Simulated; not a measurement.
## Single-point calculation, with input and output: CO

The run: single-point calculation of CO. Method and program: B97M-V/pcseg-1, RKS.

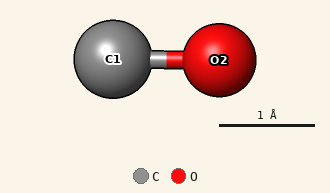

**Figure 1.** The input geometry (ball-and-stick view, seen on its broad side; atoms are numbered from 1 in the order of the input). Bond lengths as drawn: C–O 1.13 Å.

Input file:
```yaml
crystal:
  periodic: [false, false, false]
  atoms:
    - {symbol: C, position_ang: [2.768980, 2.238770, 0.514570]}
    - {symbol: O, position_ang: [1.801040, 1.740210, 0.806780]}
basis:
  gaussian:
    orbitals: pcseg-1.json
hamiltonian:
  xc: {name: B97M-V}
```

Run as:
```bash
dft run job.yaml --threads 1 --pin off --max-ram 2610MiB --events-out events.jsonl --progress --plain --runs-dir runs
```

What the program printed:
```
Functional definition: B97M-V
  name "B97M-V"
  parameter cx00 = 1.000
  parameter cx01 = 1.308
  parameter cx02 = 1.901
  parameter cx10 = 0.416
  parameter cx11 = 3.070
  parameter css00 = 1.000
  parameter css02 = -1.855
  parameter css10 = -5.668
  parameter css32 = -20.497
  parameter css42 = -20.364
  parameter cos00 = 1.000
  parameter cos01 = 1.573
  parameter cos03 = -6.298
  parameter cos10 = 2.535
  parameter cos32 = -6.427
  parameter b = 6.0
  parameter c = 0.01
  gx(w, u) = cx00 + cx01*u + cx02*u^2 + (cx10 + cx11*u)*w
  gss(w, u) = css00 + css02*u^2 + css10*w + (css32*w^3 + css42*w^4)*u^2
  gos(w, u) = cos00 + cos01*u + cos03*u^3 + cos10*w + cos32*w^3*u^2
  exchange = spin_sum(e_x_unif_s*gx(b97_w, b97_u_x))
  correlation = spin_sum(e_c_pw_mod_same_spin*gss(b97_w, b97_u_same))
      + integral(e_c_pw_mod_opposite_spin*gos(b97_w_opposite, b97_u_opposite)) + vv10(b, c)
304 factors; their error is unknown
mean field evaluation 1: about -3080.5127 eV, gradient 3.1e1 eV
mean field evaluation 2: about -3074.9462 eV, gradient 6.3e1 eV
mean field evaluation 4: about -3082.1395 eV, gradient 5.5e-1 eV
mean field evaluation 8: about -3082.1230 eV, gradient 7.7e-2 eV
mean field -3082.12302706 eV, -113.2659321063 hartree, gradient 2.2e-5 eV, S^2 0.000000; 0 other end points of the search recorded, 0 dependent functions left out
reference -3082.12304734 eV, -113.2659328517 hartree; 7, 7 occupied and 21, 21 virtual orbitals, 304 factors
Total energy: -3082.12304734 eV, -113.2659328517 hartree
```

Key numbers:

| quantity | value |
| --- | --- |
| outcome | converged |
| total energy | −113.265933 hartree |
| basis functions | 28 |
| SCF solution under orbital rotations | stable |
| hardware | 1 thread of Intel Xeon @ 2.70GHz, 189 GiB of memory available, shared host |
| wall time | 1 s |
| peak memory | 0.093 GiB |
